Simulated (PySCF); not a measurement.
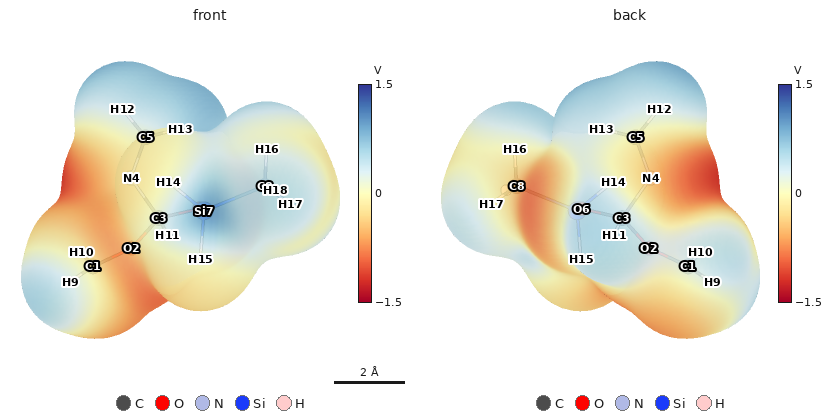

*C4H10NO2Si (doublet). The molecular electrostatic potential painted on the density surface at 0.001 e/bohr³, seen from the front and from behind; red is negative and blue positive.*

Geometry: GFN2-xTB.

Level of theory: UKS B3LYP, pcH-1 on C H N O Si, non-relativistic, mean-field spin-orbit, GIAO in PySCF 2.14.0, density-fitted response routines.

```xyz
18

C    -2.2219   -1.9550    0.9012
O    -1.0261   -1.3647    0.6129
C    -0.9968   -0.5006   -0.4846
N    -1.8800    0.5991   -0.2088
C    -1.5094    1.7863   -0.3481
O     0.2969   -0.1668   -0.7430
Si    1.4661   -0.1596    0.4140
C     2.9090    0.6272   -0.5249
H    -2.2446   -2.4026    1.8743
H    -3.1072   -1.5911    0.4166
H    -1.4173   -1.0104   -1.3767
H    -2.2225    2.5624   -0.1122
H    -0.5212    2.0876   -0.6956
H     1.0549    0.6570    1.5616
H     1.7682   -1.5227    0.8448
H     2.7383    1.6776   -0.7422
H     3.0908    0.1233   -1.4692
H     3.8141    0.5593    0.0683
```

Which sites attract a positive test charge, and which a negative one?

A positive charge is drawn to the negative regions and a negative charge to the positive ones. The most negative region (about −1.1 V, or −25 kcal/mol for a unit charge) lies over N4, the most positive (about +0.9 V, or +21 kcal/mol for a unit charge) over Si7. N4 is a likely acceptor of a hydrogen bond.

Cost: the PySCF run behind this (18 atoms in its input) took 2 min (wall time) on one thread of Arm Neoverse V1, with a peak memory of 1.1 GiB. The host was shared, so the time is rough.
